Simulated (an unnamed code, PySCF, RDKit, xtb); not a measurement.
# Which structure has the formula C2HLiSe?, part 2 of 2

Only the formula C2HLiSe is given. Aim: find the structure of lowest free energy at 298.15 K, then its properties.

xtb, the unnamed code and PySCF; isolated molecules.

**11. Putting it together**

Energies in kcal/mol from c615; G adds the thermal terms to the CCSD(T)/def2-TZVPP energy.

```csv
label,SMILES,spin,r2SCAN-D4/def2-TZVP,HF/def2-TZVPP,MP2/def2-TZVPP,CCSD(T)/def2-TZVPP,G,share at equilibrium,T1
c615,[CH]1[Li]2[Se][C]12 ‡,singlet,0.0,0.0,0.0,0.0,0.0,100.0 %,0.012
c841,[Li]1[C]2[CH][Se]12 ‡,singlet,30.2,27.4,31.3,28.1,27.3,< 0.1 %,0.013
c981a,[Li][C]#C[SeH],singlet,36.6,32.0,34.6,32.5,30.1,< 0.1 %,0.012
```

‡ marks the bonded skeleton alone, with all bonds drawn single: no Lewis structure was assigned that passes a check against the bond lengths.

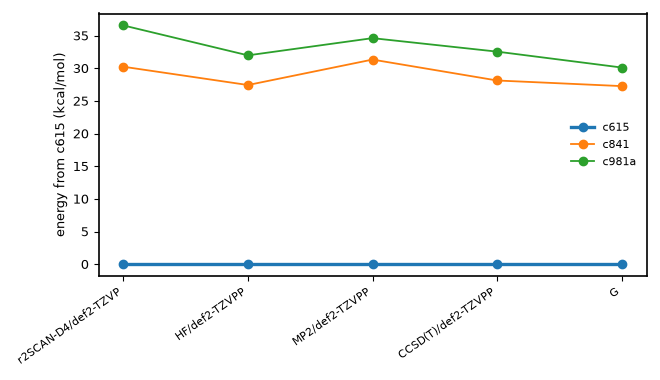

The finalists at each level, measured from c615.

Lowest found: c615, `[CH]1[Li]2[Se][C]12` ‡, a singlet of point group Cs. Bond lengths: C1–C2 1.233 Å, C1–Li3 2.014 Å, C1–Se4 1.803 Å, Li3–Se4 2.435 Å, C2–H5 1.066 Å. Angles: C2–C1–Li3 85.2°, C2–C1–Se4 164.3°, Li3–C1–Se4 79.1°, C1–Li3–Se4 46.6°, C1–Se4–Li3 54.3°, C1–C2–H5 162.6°.

```xyz
5

C     0.6903    0.0279    0.0926
C     0.1706    0.4702    1.1193
Li   -0.8169   -1.3073    0.1070
Se    1.0719   -0.9343   -1.3836
H    -0.0297    1.0569    1.9863
```

‡ marks the bonded skeleton alone, with all bonds drawn single: no Lewis structure was assigned that passes a check against the bond lengths.

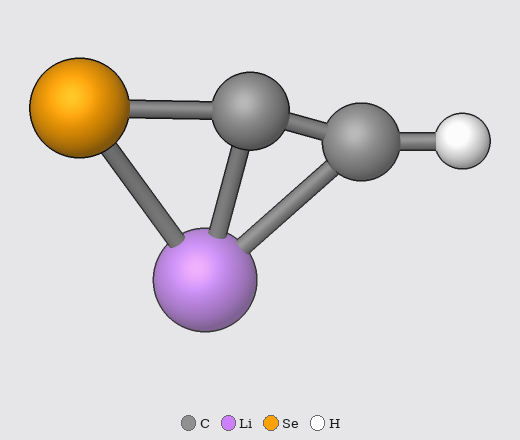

The lowest structure found, seen from a chosen angle (carbon grey, lithium purple, selenium orange, hydrogen white).

**12. Density, orbitals and dipole (PBE0/def2-TZVPD)**

input.yaml

```yaml
crystal:
  periodic: [false, false, false]
  atoms:
    - {symbol: C, position_ang: [0.690269, 0.027879, 0.092567]}
    - {symbol: C, position_ang: [0.170559, 0.470185, 1.119292]}
    - {symbol: Li, position_ang: [-0.816925, -1.307261, 0.106982]}
    - {symbol: Se, position_ang: [1.071915, -0.934288, -1.383631]}
    - {symbol: H, position_ang: [-0.029738, 1.056864, 1.986349]}
basis:
  gaussian:
    orbitals: def2-TZVPD
hamiltonian:
  xc: {name: PBE0}
output: {forces: true, orbitals: {seedname: orbitals}}
```

Command:

```bash
$ dft run input.yaml --threads 2 --pin off --max-ram 4350MiB --events-out events.jsonl --progress --plain --runs-dir runs
```

The program printed (excerpt; [...] marks lines left out):

```text
Warning: RAYON_NUM_THREADS=2 ignored (pool sized by the plan → 2); use --threads N
Functional definition: PBE0
  name "PBE0"
[...]
1017 factors; their error is unknown
[...]
mean field -67633.90054169 eV, -2485.5000010029 hartree, gradient 6.8e-5 eV, S^2 0.000000; 0 other end points of the search recorded, 0 dependent functions left out
[...]
reference -67633.90058395 eV, -2485.5000025556 hartree; 25, 25 occupied and 132, 132 virtual orbitals, 1017 factors
Total energy: -67633.90058395 eV, -2485.5000025556 hartree
Atom 0 at     0.690269     0.027879     0.092567 Å, force    -0.249927     0.138623     0.408378 eV/Å
Atom 1 at     0.170559     0.470185     1.119292 Å, force     0.268426    -0.096865    -0.380450 eV/Å
Atom 2 at    -0.816925    -1.307261     0.106982 Å, force     0.047989     0.015303    -0.031428 eV/Å
Atom 3 at     1.071915    -0.934288    -1.383631 Å, force    -0.015794    -0.045999    -0.035374 eV/Å
Atom 4 at    -0.029738     1.056864     1.986349 Å, force    -0.050694    -0.011062     0.038873 eV/Å
Dipole moment:    -0.980121    -0.386257     0.555198 e Å
```

Run time: 8.7 s. Hardware: 2 threads of AMD EPYC (Zen 3), shared host.

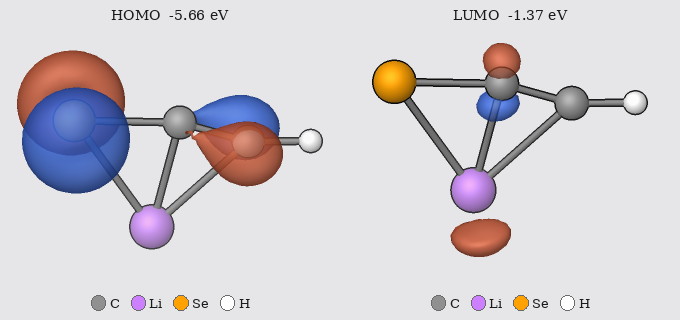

Frontier orbitals of this run, surfaces at ±0.2 Å^-3/2.

**13. Frequencies after a tight-binding relaxation (GFN2-xTB)**

start.xyz

```xyz
5
c615
C      0.690269     0.027879     0.092567
C      0.170559     0.470185     1.119292
Li    -0.816925    -1.307261     0.106982
Se     1.071915    -0.934288    -1.383631
H     -0.029738     1.056864     1.986349
```

Command:

```bash
$ xtb start.xyz --gfn 2 --ohess tight
```

The program printed (excerpt; [...] marks lines left out):

```text
* xtb version 6.7.1
[...]
          :  # basis functions                  23          :
[...]
          :  # electrons                        16          :
[...]
          :  Hamiltonian                  GFN2-xTB          :
[...]
          :  net charge                          0          :
          :  unpaired electrons                  0          :
[...]
   *** convergence criteria satisfied after 12 iterations ***
[...]
   *** GEOMETRY OPTIMIZATION CONVERGED AFTER 15 ITERATIONS ***
[...]
   *** convergence criteria satisfied after 3 iterations ***
[...]
         ::                     SUMMARY                     ::
         :::::::::::::::::::::::::::::::::::::::::::::::::::::
         :: total energy              -8.180947547335 Eh    ::
         :: gradient norm              0.000296216650 Eh/a0 ::
         :: HOMO-LUMO gap              2.382528184744 eV    ::
         ::.................................................::
         :: SCC energy                -8.330572601833 Eh    ::
         :: -> isotropic ES            0.041596600844 Eh    ::
         :: -> anisotropic ES          0.003683727244 Eh    ::
         :: -> anisotropic XC          0.006947195738 Eh    ::
         :: -> dispersion             -0.002543542155 Eh    ::
         :: repulsion energy           0.149625054497 Eh    ::
         :: add. restraining           0.000000000000 Eh    ::
         :: total charge               0.000000000000 e     ::
         :::::::::::::::::::::::::::::::::::::::::::::::::::::
[...]
         8        2.0000           -0.3461243              -9.4185 (HOMO)
         9                         -0.2585680              -7.0360 (LUMO)
[...]
     #   Z          covCN         q      C6AA      α(0)
     1   6 C        2.613     0.008    27.828     8.628
     2   6 C        1.936    -0.139    34.999     9.554
     3   3 Li       1.439     0.563    32.983    17.372
     4  34 Se       1.750    -0.511   253.446    27.743
     5   1 H        0.928     0.078     1.996     2.209
[...]
          | TOTAL ENERGY               -8.180947547339 Eh   |
          | TOTAL ENTHALPY             -8.155945103652 Eh   |
          | TOTAL FREE ENERGY          -8.191103360276 Eh   |
          | GRADIENT NORM               0.000295986878 Eh/α |
[...]
```

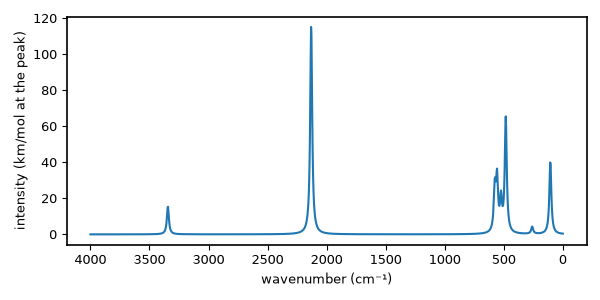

Harmonic infrared spectrum, unscaled, lines broadened by 10 cm⁻¹.

**14. Electronic excitations (TD-B3LYP/def2-SVPD)**

An in-house driver calls PySCF's response routines at TD-B3LYP/def2-SVPD; it has no typed input.

The program printed:

```text
coarse grid: 25248 points
cycle   1  E = -2485.5268513019  dE = -5.005e-01  |g| = 3.335e-01  |ddm| = 4.543e+00
cycle   2  E = -2485.5220185120  dE =  4.833e-03  |g| = 3.582e-01  |ddm| = 1.509e+00
cycle   3  E = -2485.5569384698  dE = -3.492e-02  |g| = 1.414e-01  |ddm| = 7.351e-01
cycle   4  E = -2485.5618771173  dE = -4.939e-03  |g| = 3.439e-02  |ddm| = 2.174e-01
cycle   5  E = -2485.5620848471  dE = -2.077e-04  |g| = 1.469e-02  |ddm| = 5.526e-02
cycle   6  E = -2485.5621549395  dE = -7.009e-05  |g| = 6.151e-03  |ddm| = 3.232e-02
cycle   7  E = -2485.5621637344  dE = -8.795e-06  |g| = 2.529e-04  |ddm| = 9.075e-03
final grid: 51712 points
cycle   8  E = -2485.5621874665  dE = -3.224e-08  |g| = 2.688e-04  |ddm| = 3.501e-03
cycle   9  E = -2485.5621873980  dE =  6.844e-08  |g| = 5.293e-04  |ddm| = 1.213e-03
cycle  10  E = -2485.5621874919  dE = -9.393e-08  |g| = 8.996e-05  |ddm| = 7.945e-04
cycle  11  E = -2485.5621874938  dE = -1.861e-09  |g| = 2.965e-05  |ddm| = 1.472e-04
cycle  12  E = -2485.5621874940  dE = -2.328e-10  |g| = 3.362e-06  |ddm| = 4.521e-05
converged SCF energy = -2485.5621874940

Static polarisability (au): isotropic 65.065, principal 48.047 54.212 92.936

Singlet excitations
state   eV       nm        f      main configurations
  1   2.9016    427.3   0.00086   H->L 0.98
  2   3.5918    345.2   0.03156   H-1->L 0.98
  3   4.4799    276.8   0.00587   H->L+2 0.76, H->L+3 0.20
  4   4.6109    268.9   0.02703   H->L+1 0.97
  5   4.9262    251.7   0.03757   H->L+3 0.67, H->L+2 0.17, H->L+4 0.13
  6   5.0439    245.8   0.00023   H->L+4 0.83, H->L+3 0.10
  7   5.1861    239.1   0.00092   H-1->L+1 0.95
  8   5.2264    237.2   0.01112   H->L+6 0.42, H-1->L+2 0.40, H-1->L+3 0.15

Triplet excitations (Tamm-Dancoff, eV): 2.8485 3.3661 4.2367
```

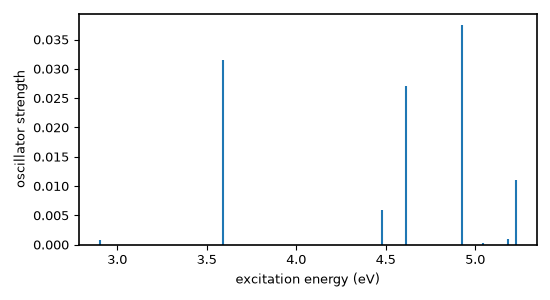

Vertical excitations as sticks.

The roots found:

```csv
excited state,energy (eV),strength
1,2.902,0.0009
2,3.592,0.0316
3,4.480,0.0059
4,4.611,0.0270
5,4.926,0.0376
6,5.044,0.0002
7,5.186,0.0009
8,5.226,0.0111
```

**15. NMR shieldings (GIAO PBE0/pcSseg-1)**

An in-house driver calls PySCF's response routines at GIAO PBE0/pcSseg-1; it has no typed input.

The program printed:

```text
coarse grid: 25248 points
cycle   1  E = -2485.1649084055  dE = -5.994e-01  |g| = 6.941e-01  |ddm| = 2.445e+00
cycle   2  E = -2485.1747314605  dE = -9.823e-03  |g| = 4.162e-01  |ddm| = 7.822e-01
cycle   3  E = -2485.1914919872  dE = -1.676e-02  |g| = 1.891e-01  |ddm| = 5.447e-01
cycle   4  E = -2485.2003929343  dE = -8.901e-03  |g| = 4.662e-02  |ddm| = 2.377e-01
cycle   5  E = -2485.2008145824  dE = -4.216e-04  |g| = 1.968e-02  |ddm| = 4.178e-02
cycle   6  E = -2485.2009319932  dE = -1.174e-04  |g| = 2.313e-03  |ddm| = 2.372e-02
cycle   7  E = -2485.2009338055  dE = -1.812e-06  |g| = 6.158e-04  |ddm| = 4.144e-03
final grid: 51712 points
cycle   8  E = -2485.2009542001  dE = -2.919e-08  |g| = 6.229e-04  |ddm| = 1.536e-03
cycle   9  E = -2485.2009541070  dE =  9.303e-08  |g| = 8.586e-04  |ddm| = 1.375e-03
cycle  10  E = -2485.2009542678  dE = -1.608e-07  |g| = 2.550e-04  |ddm| = 8.724e-04
cycle  11  E = -2485.2009542833  dE = -1.550e-08  |g| = 2.324e-05  |ddm| = 1.884e-04
cycle  12  E = -2485.2009542835  dE = -1.760e-10  |g| = 6.097e-06  |ddm| = 3.862e-05
converged SCF energy = -2485.2009542835

GIAO shielding tensors (ppm)
atom      isotropic    diamagn.    paramagn.     s11        s22        s33       span
  0 C       62.266     259.835    -197.569    -61.389    -31.971    280.158    341.547
  1 C      117.437     261.870    -144.432     32.537     33.630    286.145    253.608
  2 Li      87.239      99.530     -12.291     78.820     87.601     95.295     16.474
  3 Se    2134.822    2999.656    -864.834   1768.411   1790.662   2845.393   1076.982
  4 H       30.575      31.669      -1.093     24.194     24.200     43.332     19.138
```

Isotropic shieldings (absolute, not shifts; non-relativistic, which misses 10 ppm and more beside bromine and heavier atoms):

```csv
atoms,shielding (ppm)
C1,62.3
C2,117.4
Li3,87.2
Se4,2134.8
H5,30.58
```

**16. The cation at the same geometry (PBE0/def2-TZVPD)**

input.yaml: that of step 12 with these lines changed.

```diff
@@ -11,4 +11,7 @@
     orbitals: def2-TZVPD
+total_charge: 1
+magnetization:
+  spin_polarized: true
+  initial_magnetization: 1
 hamiltonian:
   xc: {name: PBE0}
-output: {forces: true, orbitals: {seedname: orbitals}}
```

Command:

```bash
$ dft run input.yaml --threads 2 --pin off --max-ram 4350MiB --events-out events.jsonl --progress --plain --runs-dir runs
```

The program printed:

```text
Warning: RAYON_NUM_THREADS=2 ignored (pool sized by the plan → 2); use --threads N
[... 2 set-up lines as earlier in the session ...]
  parameter a = 0.25
  parameter kappa = 0.804
  parameter beta = 0.06672455060314922
  exchange = (1 - a)*pbe_x(kappa = kappa, mu = beta*pi^2/3) + a*exact_x
  correlation = pbe_c(beta = beta)
1017 factors; their error is unknown
mean field evaluation 1: about -67602.9933 eV, gradient 6.7e1 eV
mean field evaluation 2: about -67469.5190 eV, gradient 1.3e2 eV
mean field evaluation 4: about -67625.2432 eV, gradient 1.1e1 eV
mean field evaluation 8: about -67625.8624 eV, gradient 1.2e-1 eV
mean field evaluation 16: about -67626.1520 eV, gradient 2.7e-3 eV
mean field evaluation 32: about -67625.7127 eV, gradient 3.7e0 eV
mean field -67626.15203894 eV, -2485.2152487790 hartree, gradient 1.4e-5 eV, S^2 0.767289; 2 other end points of the search recorded, 0 dependent functions left out
reference -67626.15206684 eV, -2485.2152498042 hartree; 25, 24 occupied and 132, 133 virtual orbitals, 1017 factors
Total energy: -67626.15206684 eV, -2485.2152498042 hartree
```

It took 32 s on 2 threads of AMD EPYC (Zen 3), shared host.

Difference from the parent: 7.75 eV.

**17. The anion at the same geometry (PBE0/def2-TZVPD)**

input.yaml

```yaml
basis:
  gaussian: {orbitals: def2-TZVPD}
crystal:
  periodic: [false, false, false]
  atoms:
    - symbol: C
      position_ang: [0.690269, 0.027879, 0.092567]
    - symbol: C
      position_ang: [0.170559, 0.470185, 1.119292]
    - symbol: Li
      position_ang: [-0.816925, -1.307261, 0.106982]
    - symbol: Se
      position_ang: [1.071915, -0.934288, -1.383631]
    - symbol: H
      position_ang: [-0.029738, 1.056864, 1.986349]
total_charge: -1
magnetization: {spin_polarized: true, initial_magnetization: 1}
hamiltonian: {xc: pbe0}
scf: {lower_state_search: "off"}
```

Command:

```bash
$ dft run input.yaml --threads 2 --pin off --max-ram 4350MiB --events-out events.jsonl --progress --plain --runs-dir runs
```

The program printed (excerpt; [...] marks lines left out):

```text
Warning: RAYON_NUM_THREADS=2 ignored (pool sized by the plan → 2); use --threads N
[... 2 set-up lines as earlier in the session ...]
[...]
1017 factors; their error is unknown
[...]
mean field -67634.36683313 eV, -2485.5171368970 hartree, gradient 9.2e-6 eV, S^2 0.750612; 0 other end points of the search recorded, 0 dependent functions left out
reference -67634.36688405 eV, -2485.5171387685 hartree; 26, 25 occupied and 131, 132 virtual orbitals, 1017 factors
Total energy: -67634.36688405 eV, -2485.5171387685 hartree
Checks for a lower state left out: stability, starts, cluster_reference, orbital_swaps, neighbouring_geometries, increment
```

It took 12 s on 2 threads of AMD EPYC (Zen 3), shared host.

Parent less the species with the added electron: 0.47 eV.

**18. The triplet at the same geometry (PBE0/def2-TZVPD)**

input.yaml: that of step 17 with these lines changed.

```diff
@@ -1,3 +1,4 @@
 basis:
-  gaussian: {orbitals: def2-TZVPD}
+  gaussian:
+    orbitals: def2-TZVPD
 crystal:
@@ -15,5 +16,6 @@
       position_ang: [-0.029738, 1.056864, 1.986349]
-total_charge: -1
-magnetization: {spin_polarized: true, initial_magnetization: 1}
-hamiltonian: {xc: pbe0}
-scf: {lower_state_search: "off"}
+magnetization:
+  spin_polarized: true
+  initial_magnetization: 2
+hamiltonian:
+  xc: {name: PBE0}
```

Command:

```bash
$ dft run input.yaml --threads 2 --pin off --max-ram 4350MiB --events-out events.jsonl --progress --plain --runs-dir runs
```

The program printed (excerpt; [...] marks lines left out):

```text
Warning: RAYON_NUM_THREADS=2 ignored (pool sized by the plan → 2); use --threads N
[... 7 set-up lines as earlier in the session ...]
1017 factors; their error is unknown
mean field evaluation 1: about -67615.5970 eV, gradient 5.2e1 eV
mean field evaluation 2: about -67506.5357 eV, gradient 1.1e2 eV
mean field evaluation 4: about -67630.1354 eV, gradient 7.3e0 eV
mean field evaluation 8: about -67630.4822 eV, gradient 3.1e-1 eV
mean field evaluation 16: about -67630.7727 eV, gradient 1.3e-3 eV
mean field evaluation 32: about -67630.7727 eV, gradient 3.0e-5 eV
mean field -67630.77271614 eV, -2485.3850555340 hartree, gradient 1.7e-5 eV, S^2 2.015716; 4 other end points of the search recorded, 0 dependent functions left out
reference -67630.77275892 eV, -2485.3850571060 hartree; 26, 24 occupied and 131, 133 virtual orbitals, 1017 factors
Total energy: -67630.77275892 eV, -2485.3850571060 hartree
```

It took 51 s on 2 threads of AMD EPYC (Zen 3), shared host; peak memory 0.64 GiB.

It lies 3.13 eV above the singlet.

**19. Stability of the closed-shell solution (PBE0/def2-SVP)**

geometry.xyz

```xyz
5

C      0.690269     0.027879     0.092567
C      0.170559     0.470185     1.119292
Li    -0.816925    -1.307261     0.106982
Se     1.071915    -0.934288    -1.383631
H     -0.029738     1.056864     1.986349
```

input.py

```python
from pyscf import gto, dft

mol = gto.Mole()
mol.atom = 'geometry.xyz'
mol.verbose = 3
mol.spin = 0
mol.max_memory = 3100
mol.basis = 'def2-svp'
mol.build()

myscf = dft.RKS(mol)
myscf.xc = 'pbe0'
myscf = myscf.density_fit(auxbasis='def2-universal-jkfit')
myscf.max_cycle = 100
myscf.grids.level = 3
myscf.kernel()
if not myscf.converged:
    myscf = myscf.newton().run(myscf.mo_coeff, myscf.mo_occ)

e_final = myscf.e_tot
print('Final energy', e_final)
mo_i, mo_e, stable_i, stable_e = myscf.stability(internal=True, external=True, return_status=True)
print('stable: internal', stable_i, 'external', stable_e)
```

Command:

```bash
$ OMP_NUM_THREADS=2 python input.py
```

The program printed:

```text
converged SCF energy = -2485.1129143343
Final energy -2485.112914334301
<class 'pyscf.df.df_jk.DFRKS'> wavefunction is stable in the internal stability analysis
<class 'pyscf.df.df_jk.DFRKS'> wavefunction is stable in the real -> complex stability analysis
<class 'pyscf.df.df_jk.DFRKS'> wavefunction is stable in the RHF/RKS -> UHF/UKS stability analysis
stable: internal True external True
```

**20. What came out**

This closing draws on all 2 parts.

| quantity | value |
| --- | --- |
| lowest structure found | [CH]1[Li]2[Se][C]12 ‡, singlet, Cs |
| next finalist | [Li]1[C]2[CH][Se]12 ‡, singlet, 27.3 kcal/mol higher in G |
| share at equilibrium, among the finalists | 100.0 % |
| funnel | 36 starts, 8 minima at GFN2-xTB, 9 screening runs, 3 relaxed, 3 ranked |
| harmonic wavenumbers, lowest and highest (r2SCAN-D4/def2-TZVP) | 248 and 3429 cm⁻¹ |
| rotational constants, same geometry | 0.7822, 0.1249, 0.1077 cm⁻¹ |
| dipole moment (PBE0/def2-TZVPD) | 5.72 D |
| HOMO energy (PBE0/def2-TZVPD) | -5.66 eV |
| LUMO energy (PBE0/def2-TZVPD) | -1.37 eV |
| HOMO–LUMO gap (PBE0/def2-TZVPD) | 4.28 eV |
| lowest excitation (TD-B3LYP/def2-SVPD) | 2.90 eV (f = 0.001) |
| strongest of the states computed, same level | 4.93 eV (f = 0.038) |
| lowest triplet excitation, same level, Tamm-Dancoff | 2.85 eV |
| vertical ionisation energy | 7.75 eV |
| vertical electron affinity | 0.47 eV |
| vertical triplet less singlet | +3.13 eV |

**Reading.** The search ends on `[CH]1[Li]2[Se][C]12` ‡. Among the finalists first place is clear (27.3 kcal/mol); structures outside the list aren't covered. r2SCAN-D4/def2-TZVP, HF/def2-TZVPP and MP2/def2-TZVPP already put its bonding pattern lowest among the structures in one piece. The search is not exhaustive (a finite list of starts, one conformer a finalist), so a lower isomer can't be ruled out. Bonds to the alkali or alkaline-earth atom are largely ionic, and its place along soft bends is ill-defined.

‡ marks the bonded skeleton alone, with all bonds drawn single: no Lewis structure was assigned that passes a check against the bond lengths.
